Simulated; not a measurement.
CH₅AlGeO

Input

```
crystal:
  periodic: [false, false, false]
  atoms:
    - {symbol: C, position_ang: [0.274195, 0.114860, 0.546052]}
    - {symbol: Al, position_ang: [0.434591, 0.400483, -1.451767]}
    - {symbol: Ge, position_ang: [-1.497672, -0.589912, 0.217490]}
    - {symbol: O, position_ang: [1.895589, -0.370572, -1.983732]}
    - {symbol: H, position_ang: [1.158309, -0.558842, 0.424330]}
    - {symbol: H, position_ang: [2.103433, -0.409153, -2.930872]}
    - {symbol: H, position_ang: [0.399930, 0.775798, 1.420063]}
    - {symbol: H, position_ang: [-0.314181, 1.476355, -2.368231]}
    - {symbol: H, position_ang: [-0.932744, -1.023237, -1.346135]}
basis:
  gaussian:
    orbitals: def2-TZVPD
hamiltonian:
  xc: {name: PBE0}
output: {forces: true, orbitals: {seedname: orbitals}}
```

Launched as:

```sh
dft run input.yaml --threads 2 --pin off --max-ram 4350MiB --events-out events.jsonl --progress --plain --runs-dir runs
```

Geometry: PBE-D3(BJ)/def2-SVP.

All numbers below come from isolated molecule in a Gaussian basis; Kohn-Sham density functional theory, functional PBE0.

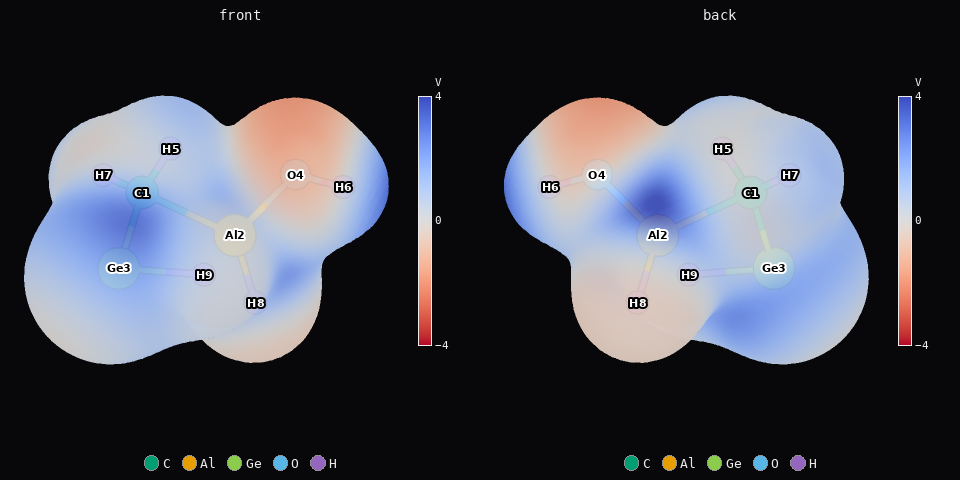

Figure 1. The electrostatic potential painted on the density surface at 0.004 e/bohr³, seen from the front and from behind; the colour scale runs from red (negative) to blue (positive).

Question: Where is the surface potential most negative and most positive?

Answer: The most negative region (about −1.8 V, or −42 kcal/mol for a unit charge) lies over O4, the most positive (about +3.8 V, or +88 kcal/mol for a unit charge) over Al2. O4 is a likely acceptor of a hydrogen bond.

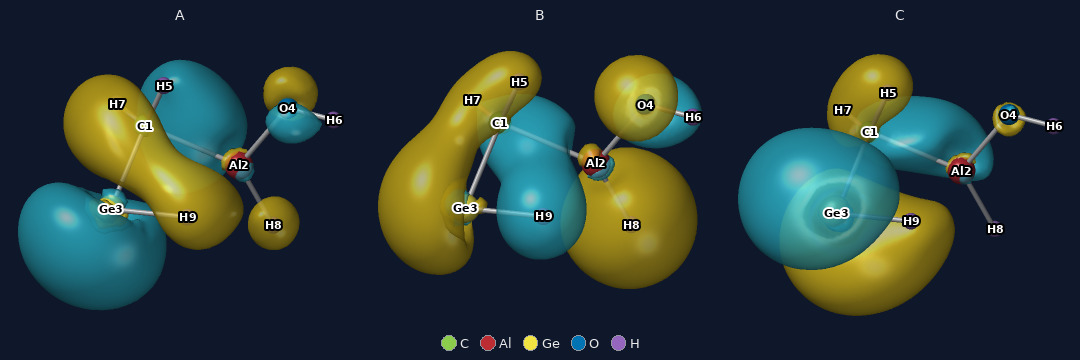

Figure 2. Three frontier orbitals at ±0.08 Å⁻³ᐟ² (yellow and cyan are the two phases), in no order.

Question: Which picture is the HOMO−1, the HOMO and the LUMO?

Answer: B is the HOMO−1 (−8.08 eV). It lies mainly on H8 (about 30 %), Al2 (about 20 %), Ge3 (about 20 %), O4 (about 15 %) and C1 (about 10 %). A is the HOMO (−6.86 eV). Its weight (Hirshfeld) is mainly on Ge3 (about 45 %), C1 (about 30 %) and Al2 (about 10 %). C is the LUMO (−2.83 eV). By Hirshfeld shares it lies mainly on Ge3 (about 70 %), Al2 (about 10 %) and C1 (about 10 %).

Question: What is the HOMO–LUMO gap?

Answer: 4.03 eV between the orbital energies.

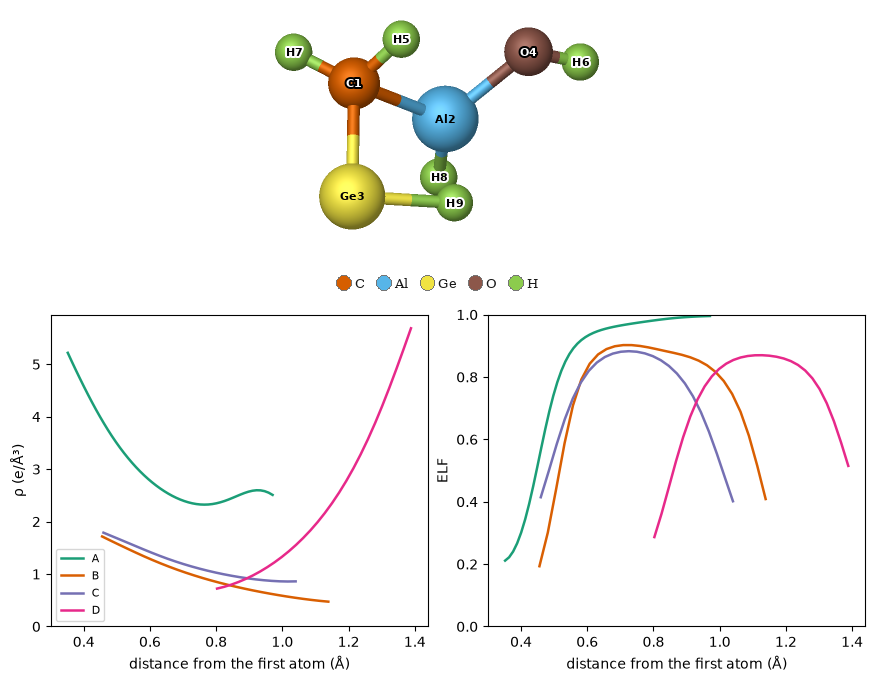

Figure 3. Total electron density and ELF along straight lines between neighbouring atoms. The curves leave out the atomic cores. The structure is drawn too.

Question: Which curve belongs to which contact (Al–O, C–Al, C–Ge and O–H)? The first atom named is at distance zero.

Answer: Curve A: O–H (0.97 Å): ρ is about 3.6 e/Å³ halfway; the ELF climbs to about 1 towards the hydrogen, as it does in any bond to H. Curve B: C–Al (2.02 Å): ρ at the midpoint is about 0.57 e/Å³; the ELF peaks at about 0.90 in the valence shell of C, 0.7 Å from its nucleus, and is about 0.80 at the midpoint. Curve C: C–Ge (1.93 Å): ρ is about 0.87 e/Å³ halfway; the ELF peaks at about 0.90 in the valence shell of C, 0.7 Å from its nucleus, and is about 0.60 at the midpoint. Curve D: Al–O (1.74 Å): ρ at the midpoint is about 0.85 e/Å³; the ELF peaks at about 0.85 in the valence shell of O, 0.6 Å from its nucleus, and is about 0.55 at the midpoint.

The run behind this (9 atoms in its input) took 9.9 s (wall time) on 2 threads of Arm Neoverse V1. The host was shared, and the program was a development build.
